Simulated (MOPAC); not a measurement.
## Geometry relaxation, with input and output: B2H2Cl2

B2H2Cl2, multiplicity 3, computed with PM7, unrestricted, dispersion built in (MOPAC 23.2.5).

The geometry was optimised with PM7.

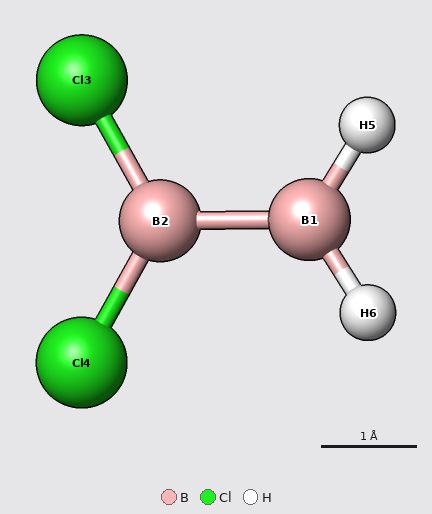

**Figure 1.** The input geometry (ball-and-stick view, seen at a tilt; atoms are numbered from 1 in the order of the input). Bond lengths as drawn: B–B 1.64 Å, B–Cl 1.72 Å and B–H 1.18 Å.

Input (job.mop):
```
PM7 CYCLES=200 TRIPLET GNORM=0.5 EF UHF AUX(PRECISION=9) THREADS=1
B2Cl2H2 charge 0

B     -0.819791 1     0.199206 1     0.245124 1
B      0.699464 1    -0.148530 1    -0.266239 1
Cl     1.899524 1    -0.636268 1     0.864089 1
Cl     1.098071 1    -0.032568 1    -1.934253 1
H     -1.141590 1     0.132716 1     1.374890 1
H     -1.683171 1     0.529418 1    -0.483408 1
```

Machine: 1 thread of Arm Neoverse N1, 98 GiB of memory available, shared host.

Run as:
```bash
mopac job.mop
```

What the program printed:
```
MOPAC v23.2.5
PM7 CALCULATION RESULTS

 *  PM7        - The PM7 Hamiltonian to be used
 *  TRIPLET    - SPIN STATE DEFINED AS A TRIPLET
 *  UHF        - UNRESTRICTED HARTREE-FOCK CALCULATION
 *  EF         - USE EF ROUTINE FOR MINIMUM SEARCH
 *  THREADS=1  - MULTI-THREADING NOT USED
 *  CYCLES=    - DO A MAXIMUM OF 200 STEPS
 *  GNORM      - EXIT WHEN GRADIENT NORM DROPS BELOW 0.500
 *  AUX        - OUTPUT AUXILIARY INFORMATION
PM7 CYCLES=200 TRIPLET GNORM=0.5 EF UHF AUX(PRECISION=9) THREADS=1
 B2Cl2H2 charge 0

   ATOM   CHEMICAL          X               Y               Z
  NUMBER   SYMBOL      (ANGSTROMS)     (ANGSTROMS)     (ANGSTROMS)

     1       B         -0.81979100  *   0.19920600  *   0.24512400  *
     2       B          0.69946400  *  -0.14853000  *  -0.26623900  *
     3      Cl          1.89952400  *  -0.63626800  *   0.86408900  *
     4      Cl          1.09807100  *  -0.03256800  *  -1.93425300  *
     5       H         -1.14159000  *   0.13271600  *   1.37489000  *
     6       H         -1.68317100  *   0.52941800  *  -0.48340800  *

          CARTESIAN COORDINATES

    NO.       ATOM           X           Y           Z

     1         B         -0.8198      0.1992      0.2451
     2         B          0.6995     -0.1485     -0.2662
     3        Cl          1.8995     -0.6363      0.8641
     4        Cl          1.0981     -0.0326     -1.9343
     5         H         -1.1416      0.1327      1.3749
     6         H         -1.6832      0.5294     -0.4834

           Empirical Formula: H2 B2 Cl2  =     6 atoms

      MOLECULAR POINT GROUP   :   C2v

 TRIPLET STATE CALCULATION

          UHF CALCULATION, NO. OF ALPHA ELECTRONS =   12
                           NO. OF BETA  ELECTRONS =   10

          Geometry optimization using EF

          DIAGONAL MATRIX USED AS START HESSIAN
```

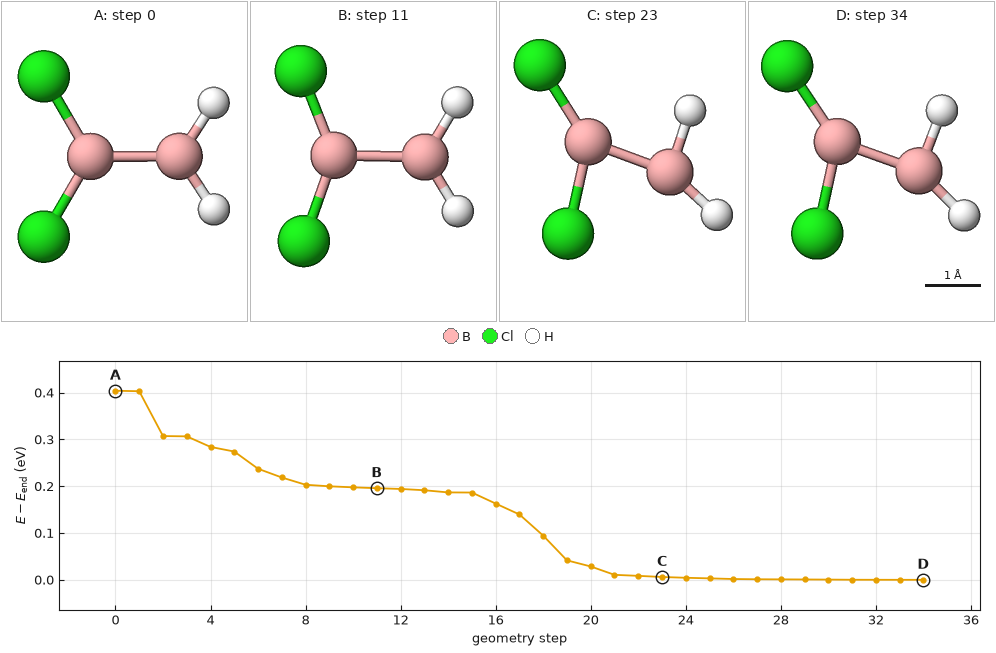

**Figure 2.** Frames of the relaxation (ball-and-stick view, seen on its broad side) above the curves, on which the letters mark them (steps are counted from 0).

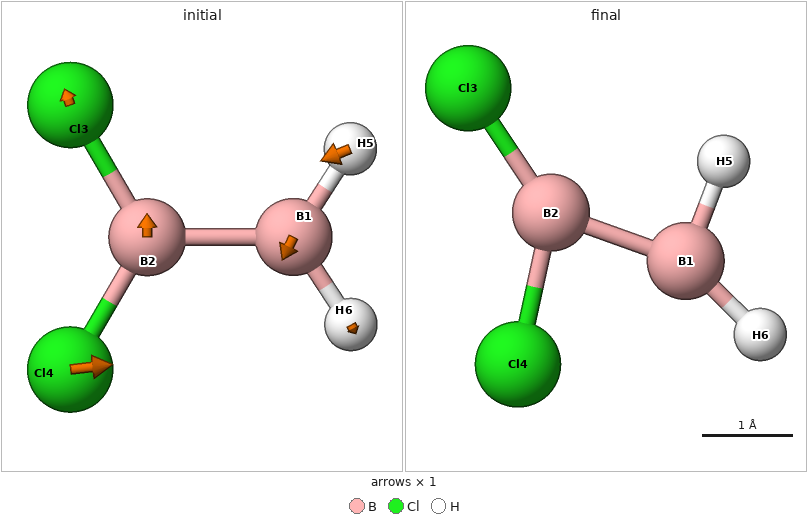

**Figure 3.** Before (left) and after (right) the relaxation, at one scale (ball-and-stick view, seen on its broad side). The orange arrows give the displacements, at true length. After 34 geometry steps the energy has fallen by 0.404 eV. The largest force component goes from 1.4 to 0.011 eV/Å. Cl4 moves most after the best rigid fit: 0.49 Å. Largest moves by element: Cl 0.49 Å, H 0.37 Å, B 0.30 Å. Distances before and after: B2–Cl3 1.719 → 1.680 Å, B1–B2 1.640 → 1.607 Å, B2–Cl4 1.719 → 1.745 Å, B1–H5 1.177 → 1.196 Å. Among the angles that change: B1–B2–Cl4 120.2° → 82.3°, B2–B1–H6 123.1° → 155.2°, B2–B1–H5 122.7° → 90.9°. (Atoms are counted from 1 in the order of the input.)

```
 CYCLE:     1 TIME:   0.012 TIME LEFT:  2.00D  GRAD.:    45.977 HEAT:  25.14176
 CYCLE:     2 TIME:   0.008 TIME LEFT:  2.00D  GRAD.:    64.749 HEAT:  25.11880
 CYCLE:     3 TIME:   0.004 TIME LEFT:  2.00D  GRAD.:    29.462 HEAT:  22.90923
 CYCLE:     4 TIME:   0.008 TIME LEFT:  2.00D  GRAD.:    40.605 HEAT:  22.89424
 CYCLE:     5 TIME:   0.004 TIME LEFT:  2.00D  GRAD.:    33.938 HEAT:  22.37349
 CYCLE:     6 TIME:   0.004 TIME LEFT:  2.00D  GRAD.:    35.708 HEAT:  22.14534
 CYCLE:     7 TIME:   0.004 TIME LEFT:  2.00D  GRAD.:    12.462 HEAT:  21.29681
 CYCLE:     8 TIME:   0.004 TIME LEFT:  2.00D  GRAD.:     9.874 HEAT:  20.86693
 CYCLE:     9 TIME:   0.008 TIME LEFT:  2.00D  GRAD.:    11.211 HEAT:  20.50893
 CYCLE:    10 TIME:   0.004 TIME LEFT:  2.00D  GRAD.:     5.531 HEAT:  20.43251
 CYCLE:    11 TIME:   0.004 TIME LEFT:  2.00D  GRAD.:     3.990 HEAT:  20.38165
 CYCLE:    12 TIME:   0.004 TIME LEFT:  2.00D  GRAD.:     5.018 HEAT:  20.33844
 CYCLE:    13 TIME:   0.004 TIME LEFT:  2.00D  GRAD.:     4.809 HEAT:  20.30179
 CYCLE:    14 TIME:   0.008 TIME LEFT:  2.00D  GRAD.:     6.042 HEAT:  20.23843
 CYCLE:    15 TIME:   0.004 TIME LEFT:  2.00D  GRAD.:    10.860 HEAT:  20.13130
 CYCLE:    16 TIME:   0.004 TIME LEFT:  2.00D  GRAD.:    55.050 HEAT:  20.12533
 CYCLE:    17 TIME:   0.008 TIME LEFT:  2.00D  GRAD.:    27.875 HEAT:  19.58180
 CYCLE:    18 TIME:   0.004 TIME LEFT:  2.00D  GRAD.:    34.333 HEAT:  19.04493
 CYCLE:    19 TIME:   0.008 TIME LEFT:  2.00D  GRAD.:    44.114 HEAT:  18.00224
 CYCLE:    20 TIME:   0.004 TIME LEFT:  2.00D  GRAD.:    24.950 HEAT:  16.78289
 CYCLE:    21 TIME:   0.008 TIME LEFT:  2.00D  GRAD.:    25.644 HEAT:  16.48195
 CYCLE:    22 TIME:   0.004 TIME LEFT:  2.00D  GRAD.:     7.417 HEAT:  16.06971
 CYCLE:    23 TIME:   0.004 TIME LEFT:  2.00D  GRAD.:     5.491 HEAT:  16.01950
 CYCLE:    24 TIME:   0.004 TIME LEFT:  2.00D  GRAD.:     5.538 HEAT:  15.96301
 CYCLE:    25 TIME:   0.008 TIME LEFT:  2.00D  GRAD.:     4.141 HEAT:  15.92437
 CYCLE:    26 TIME:   0.004 TIME LEFT:  2.00D  GRAD.:     2.734 HEAT:  15.89507
 CYCLE:    27 TIME:   0.004 TIME LEFT:  2.00D  GRAD.:     2.055 HEAT:  15.86299
 CYCLE:    28 TIME:   0.004 TIME LEFT:  2.00D  GRAD.:     1.823 HEAT:  15.85082
 CYCLE:    29 TIME:   0.004 TIME LEFT:  2.00D  GRAD.:     1.481 HEAT:  15.84595
 CYCLE:    30 TIME:   0.008 TIME LEFT:  2.00D  GRAD.:     1.345 HEAT:  15.84021
 CYCLE:    31 TIME:   0.004 TIME LEFT:  2.00D  GRAD.:     1.314 HEAT:  15.83480
 CYCLE:    32 TIME:   0.004 TIME LEFT:  2.00D  GRAD.:     1.025 HEAT:  15.82684
 CYCLE:    33 TIME:   0.004 TIME LEFT:  2.00D  GRAD.:     0.661 HEAT:  15.82502
 CYCLE:    34 TIME:   0.008 TIME LEFT:  2.00D  GRAD.:     0.512 HEAT:  15.82379
 CYCLE:    35 TIME:   0.004 TIME LEFT:  2.00D  GRAD.:     0.488 HEAT:  15.82303

     GRADIENT =  0.48801 IS LESS THAN CUTOFF =  0.50000

 -------------------------------------------------------------------------------
 PM7 CYCLES=200 TRIPLET GNORM=0.5 EF UHF AUX(PRECISION=9) THREADS=1
 B2Cl2H2 charge 0

     GEOMETRY OPTIMISED USING EIGENVECTOR FOLLOWING (EF).
     SCF FIELD WAS ACHIEVED

                              PM7 CALCULATION

          FINAL HEAT OF FORMATION =         15.82301 KCAL/MOL =      66.20349 KJ/MOL

          COSMO AREA              =        113.81 SQUARE ANGSTROMS
          COSMO VOLUME            =        100.32 CUBIC ANGSTROMS

          GRADIENT NORM           =          0.48801          =       0.19923 PER ATOM
          IONIZATION POTENTIAL    =          8.378173 EV
          ALPHA SOMO LUMO (EV)    =         -8.378 -1.391
          BETA  SOMO LUMO (EV)    =        -11.255 -2.904
          NO. OF ALPHA ELECTRONS  =         12
          NO. OF BETA  ELECTRONS  =         10
          MOLECULAR WEIGHT        =         94.5418         POINT GROUP:  Cs

          MOLECULAR DIMENSIONS (Angstroms)

            Atom       Atom       Distance
            H     6   Cl     3     4.29194
            H     5   Cl     4     3.22806
            H     5   Cl     3     0.01504

          SCF CALCULATIONS        =         36

          WALL-CLOCK TIME         =      0.195 SECONDS
          COMPUTATION TIME        =      0.195 SECONDS

   ATOM   CHEMICAL          X               Y               Z
  NUMBER   SYMBOL      (ANGSTROMS)     (ANGSTROMS)     (ANGSTROMS)

     1       B         -0.70749256  *   0.23035226  *  -0.20252538  *
     2       B          0.83302231  *  -0.21074407  *  -0.08462100  *
     3      Cl          2.01996773  *  -0.68828806  *   1.00413949  *
     4      Cl          0.79237594  *   0.03279106  *  -1.81238049  *
     5       H         -0.85590986  *   0.09808405  *   0.97716039  *
     6       H         -1.67531871  *   0.58668359  *  -0.76786902  *

                             CARTESIAN COORDINATES

   1    B       -0.707492562     0.230352256    -0.202525376
   2    B        0.833022312    -0.210744070    -0.084621004
   3   Cl        2.019967731    -0.688288062     1.004139488
   4   Cl        0.792375935     0.032791065    -1.812380489
   5    H       -0.855909860     0.098084048     0.977160389
   6    H       -1.675318709     0.586683588    -0.767869020

           Empirical Formula: H2 B2 Cl2  =     6 atoms

      MOLECULAR POINT GROUP   :   Cs

          ALPHA EIGENVALUES
 -26.99170 -25.89611 -17.73065 -15.27827 -14.95518 -13.32336 -13.20769 -12.99997
 -11.96975 -11.51982  -9.06639  -8.37817  -1.39106  -0.45260   0.25082   2.58394
   3.53401   5.26223  67.54623  67.71054  67.79105  67.96036  68.05914  69.38347
  69.55256  69.55295  69.70287  69.72839

           BETA EIGENVALUES
 -25.21509 -24.80632 -17.14603 -15.10721 -14.86119 -13.30167 -12.99408 -12.55521
 -11.38666 -11.25500  -2.90410  -2.86164  -1.28955  -0.30697   0.23239   2.81168
   3.97757   5.35562  67.78741  67.86869  68.04254  68.20511  68.22636  69.43836
  69.64680  69.67848  69.82794  69.86373

              NET ATOMIC CHARGES AND DIPOLE CONTRIBUTIONS

  ATOM NO.   TYPE          CHARGE      No. of ELECS.   s-Pop       p-Pop       d-Pop
    1          B           0.003331        2.9967     0.76201     2.23466
    2          B          -0.134218        3.1342     0.54829     2.58593
    3         Cl          -0.073614        7.0736     1.98432     5.08773     0.00156
    4         Cl           0.035511        6.9645     1.98598     4.97639     0.00212
    5          H           0.119419        0.8806     0.88058
    6          H           0.049572        0.9504     0.95043
 DIPOLE           X         Y         Z       TOTAL
 POINT-CHG.    -2.017     0.584    -0.235     2.113
 HYBRID         0.204    -0.068     0.028     0.217
 SUM           -1.813     0.516    -0.207     1.896

          ATOMIC ORBITAL ELECTRON POPULATIONS

     Atom    s        px        py        pz      x^2-y^2     xz        z^2       yz        xy
    1  B   0.76201   0.95955   0.24596   1.02916
    2  B   0.54829   0.81881   1.07573   0.69138
    3 Cl   1.98432   1.61852   1.79528   1.67393   0.00031   0.00052   0.00033   0.00020   0.00021
    4 Cl   1.98598   1.75700   1.88543   1.33395   0.00024   0.00078   0.00079   0.00025   0.00006
    5  H   0.88058
    6  H   0.95043

                    (SZ)    =    1.000000
                    (S**2)  =    2.006501

          ATOMIC ORBITAL SPIN POPULATIONS

    Atom   Total    s     px     py     pz   x^2-y^2  xz     z^2    yz     xy
         Atomic
    1  B  0.4468  0.049  0.144  0.114  0.140
    2  B  0.7973  0.041  0.169  0.573  0.014
    3 Cl  0.1968  0.002  0.021  0.140  0.034  0.000  0.000 -0.000  0.000  0.000
    4 Cl  0.4507  0.004  0.229  0.099  0.119  0.000 -0.000  0.000  0.000  0.000
    5  H  0.0784  0.078
    6  H  0.0300  0.030

 *                    *
 * JOB ENDED NORMALLY *
 *                    *

 TOTAL JOB TIME:             0.20 SECONDS

 == MOPAC DONE ==
```

Trajectory as extended XYZ (Å, eV, eV/Å), 17 of the 35 frames kept, from step=0 to step=34:
```
6
Properties=species:S:1:pos:R:3:forces:R:3 step=0 energy=1.09025
B    -0.8198    0.1992    0.2451   -0.3911   0.0817   0.1214
B     0.6995   -0.1485   -0.2662    1.4047  -0.3285  -0.4670
Cl    1.8995   -0.6363    0.8641   -0.7818   0.1986   0.1463
Cl    1.0981   -0.0326   -1.9343   -0.7254   0.1539   0.3575
H    -1.1416    0.1327    1.3749    0.2628  -0.0672  -0.0062
H    -1.6832    0.5294   -0.4834    0.2307  -0.0386  -0.1519
6
Properties=species:S:1:pos:R:3:forces:R:3 step=2 energy=0.99344
B    -0.8272    0.2081    0.2648    0.2067  -0.0866  -0.3834
B     0.7849   -0.1924   -0.2902   -0.3446   0.2468  -0.5661
Cl    1.8747   -0.6293    0.8907    0.0494  -0.1246   0.7066
Cl    1.0733   -0.0180   -1.9567   -0.4546   0.0840   0.1172
H    -1.1224    0.1247    1.3940    0.1644  -0.0277   0.0274
H    -1.6637    0.5245   -0.5134    0.3787  -0.0920   0.0983
6
Properties=species:S:1:pos:R:3:forces:R:3 step=4 energy=0.97021
B    -0.8085    0.2011    0.2668    0.3384  -0.0494  -0.8033
B     0.7993   -0.1890   -0.3189    0.2387  -0.0137   0.1683
Cl    1.8740   -0.6365    0.9411   -0.6838   0.2119  -0.3498
Cl    1.0498   -0.0079   -1.9899   -0.3241   0.0101   0.4173
H    -1.1056    0.1228    1.3760    0.0548  -0.0661   0.4903
H    -1.6457    0.5209   -0.5097    0.3761  -0.0928   0.0771
6
Properties=species:S:1:pos:R:3:forces:R:3 step=6 energy=0.92352
B    -0.7793    0.1932    0.2363    0.1224  -0.0559  -0.0961
B     0.8208   -0.1879   -0.3087   -0.1777   0.0831   0.0026
Cl    1.8605   -0.6340    0.9370   -0.1507   0.0050   0.1977
Cl    1.0281   -0.0059   -1.9718   -0.2315   0.0554  -0.0114
H    -1.0851    0.1207    1.3699    0.1956  -0.0329  -0.0819
H    -1.6233    0.5178   -0.5202    0.2418  -0.0546  -0.0110
6
Properties=species:S:1:pos:R:3:forces:R:3 step=8 energy=0.88935
B    -0.7115    0.1742    0.1964   -0.2232   0.0779  -0.0407
B     0.8610   -0.1797   -0.3124    0.0709  -0.0611   0.1012
Cl    1.8413   -0.6396    0.9895   -0.1614   0.0813  -0.1958
Cl    0.9668    0.0095   -1.9876   -0.0177  -0.0061   0.1485
H    -1.0238    0.1104    1.3291    0.1392  -0.0316  -0.0586
H    -1.5605    0.5059   -0.5545    0.1922  -0.0602   0.0454
6
Properties=species:S:1:pos:R:3:forces:R:3 step=11 energy=0.88196
B    -0.7111    0.1794    0.1809   -0.1048   0.0218  -0.0242
B     0.8630   -0.1829   -0.3008   -0.0791   0.0018   0.0046
Cl    1.8424   -0.6390    0.9832    0.0999  -0.0317   0.0920
Cl    0.9570    0.0102   -1.9724    0.0014   0.0135  -0.0350
H    -0.9988    0.1016    1.3181    0.0722  -0.0065  -0.0509
H    -1.5415    0.5006   -0.5835    0.0103   0.0011   0.0134
6
Properties=species:S:1:pos:R:3:forces:R:3 step=13 energy=0.87762
B    -0.7277    0.1919    0.1524    0.0364  -0.0397  -0.0618
B     0.8484   -0.1888   -0.2788    0.0849  -0.0230   0.0247
Cl    1.8632   -0.6430    0.9810    0.0872  -0.0287   0.0523
Cl    0.9463    0.0118   -1.9555   -0.0358   0.0088   0.0321
H    -0.9639    0.0900    1.3006   -0.0117   0.0302  -0.0913
H    -1.5348    0.5043   -0.6319   -0.1610   0.0524   0.0440
6
Properties=species:S:1:pos:R:3:forces:R:3 step=15 energy=0.87272
B    -0.7927    0.2434   -0.0768    1.5745  -0.5644   0.4711
B     0.7924   -0.2247   -0.1364    0.3839  -0.0277   0.2591
Cl    1.9968   -0.6725    0.9938   -0.4120   0.1219  -0.4000
Cl    0.8516    0.0284   -1.8541   -0.0409  -0.0722   0.3746
H    -0.7790    0.0527    1.1125   -0.3006   0.1398  -0.3564
H    -1.5542    0.5672   -0.8366   -1.2049   0.4026  -0.3483
6
Properties=species:S:1:pos:R:3:forces:R:3 step=17 energy=0.82587
B    -0.7567    0.2178   -0.0181    0.7182  -0.1597  -0.3371
B     0.8042   -0.2082   -0.1737    0.6201  -0.1538   0.2162
Cl    1.9571   -0.6646    0.9924   -0.2162   0.0770  -0.2959
Cl    0.8763    0.0235   -1.8841   -0.1275  -0.0353   0.3820
H    -0.8385    0.0723    1.1439   -0.2010   0.0216   0.2037
H    -1.5622    0.5595   -0.7520   -0.7935   0.2501  -0.1689
6
Properties=species:S:1:pos:R:3:forces:R:3 step=19 energy=0.72777
B    -0.7371    0.2190   -0.1834    0.6112  -0.1261   0.1116
B     0.7932   -0.2278   -0.0806    0.3320  -0.0236  -0.1224
Cl    2.0143   -0.6766    0.9999   -0.0999   0.0109  -0.1237
Cl    0.8088    0.0346   -1.8225   -0.0348  -0.0755   0.3623
H    -0.7487    0.0703    1.0137   -0.1875   0.0391  -0.1247
H    -1.6190    0.6277   -0.7954   -0.6211   0.1752  -0.1031
6
Properties=species:S:1:pos:R:3:forces:R:3 step=21 energy=0.69685
B    -0.7213    0.2114   -0.1965    0.0682   0.1078  -0.0159
B     0.8074   -0.2321   -0.0882    0.0873   0.0374  -0.1346
Cl    2.0084   -0.6738    0.9994    0.0987  -0.0669   0.0656
Cl    0.8119    0.0327   -1.8189   -0.0775  -0.0289   0.1280
H    -0.7801    0.0847    0.9964   -0.0942  -0.0144  -0.0225
H    -1.6695    0.6469   -0.7283   -0.0824  -0.0349  -0.0206
6
Properties=species:S:1:pos:R:3:forces:R:3 step=23 energy=0.69222
B    -0.7096    0.2255   -0.2163    0.0832   0.0153   0.0743
B     0.8339   -0.2346   -0.0981   -0.0647   0.0470   0.1304
Cl    2.0148   -0.6795    1.0179   -0.0107  -0.0139  -0.0889
Cl    0.7900    0.0363   -1.8174    0.0111  -0.0092  -0.0792
H    -0.7931    0.0750    0.9705   -0.0528  -0.0026   0.0031
H    -1.6890    0.6306   -0.7239    0.0339  -0.0366  -0.0397
6
Properties=species:S:1:pos:R:3:forces:R:3 step=26 energy=0.68788
B    -0.7096    0.2332   -0.1990   -0.0126   0.0024  -0.0272
B     0.8246   -0.2168   -0.0901    0.0460  -0.0023   0.0147
Cl    2.0128   -0.6824    1.0048    0.0323  -0.0189  -0.0008
Cl    0.8001    0.0307   -1.8170   -0.0285   0.0069   0.0122
H    -0.8181    0.0692    0.9831   -0.0425   0.0198  -0.0010
H    -1.6820    0.6037   -0.7445    0.0052  -0.0079   0.0020
6
Properties=species:S:1:pos:R:3:forces:R:3 step=28 energy=0.68715
B    -0.7069    0.2388   -0.2034   -0.0125  -0.0330  -0.0084
B     0.8296   -0.2103   -0.0859    0.0095  -0.0042  -0.0092
Cl    2.0163   -0.6862    1.0055    0.0176  -0.0043  -0.0032
Cl    0.7954    0.0302   -1.8150   -0.0140   0.0118   0.0192
H    -0.8326    0.0685    0.9757   -0.0216   0.0250   0.0037
H    -1.6856    0.5902   -0.7516    0.0210   0.0047  -0.0020
6
Properties=species:S:1:pos:R:3:forces:R:3 step=30 energy=0.68666
B    -0.7064    0.2355   -0.2064    0.0155  -0.0274   0.0258
B     0.8338   -0.2072   -0.0849   -0.0101  -0.0131   0.0014
Cl    2.0185   -0.6884    1.0065   -0.0011   0.0079  -0.0152
Cl    0.7923    0.0310   -1.8140   -0.0021   0.0107   0.0068
H    -0.8441    0.0797    0.9728   -0.0054   0.0138   0.0044
H    -1.6841    0.5878   -0.7544    0.0032   0.0081  -0.0233
6
Properties=species:S:1:pos:R:3:forces:R:3 step=32 energy=0.68624
B    -0.7075    0.2296   -0.2034    0.0108   0.0068   0.0069
B     0.8342   -0.2067   -0.0846   -0.0053  -0.0200   0.0017
Cl    2.0194   -0.6891    1.0047   -0.0003   0.0072  -0.0039
Cl    0.7922    0.0321   -1.8131   -0.0006   0.0070   0.0025
H    -0.8545    0.0953    0.9766   -0.0013   0.0024  -0.0022
H    -1.6766    0.5875   -0.7642   -0.0033  -0.0034  -0.0050
6
Properties=species:S:1:pos:R:3:forces:R:3 step=34 energy=0.68615
B    -0.7075    0.2304   -0.2025    0.0002   0.0065  -0.0111
B     0.8330   -0.2107   -0.0846   -0.0058  -0.0062  -0.0001
Cl    2.0200   -0.6883    1.0041    0.0040   0.0000   0.0042
Cl    0.7924    0.0328   -1.8124   -0.0007   0.0040  -0.0028
H    -0.8559    0.0981    0.9772   -0.0031   0.0019   0.0015
H    -1.6753    0.5867   -0.7679    0.0055  -0.0061   0.0083
```

Summary:

- outcome: converged
- heat of formation: 15.82 kcal/mol
- basis functions: 28
- largest force: 0.013 eV/Å
- ⟨S²⟩: 2.007
- dipole moment: 1.90 D
- peak memory: 0.12 GiB

Notes:

MOPAC's energies along a path are heats of formation.
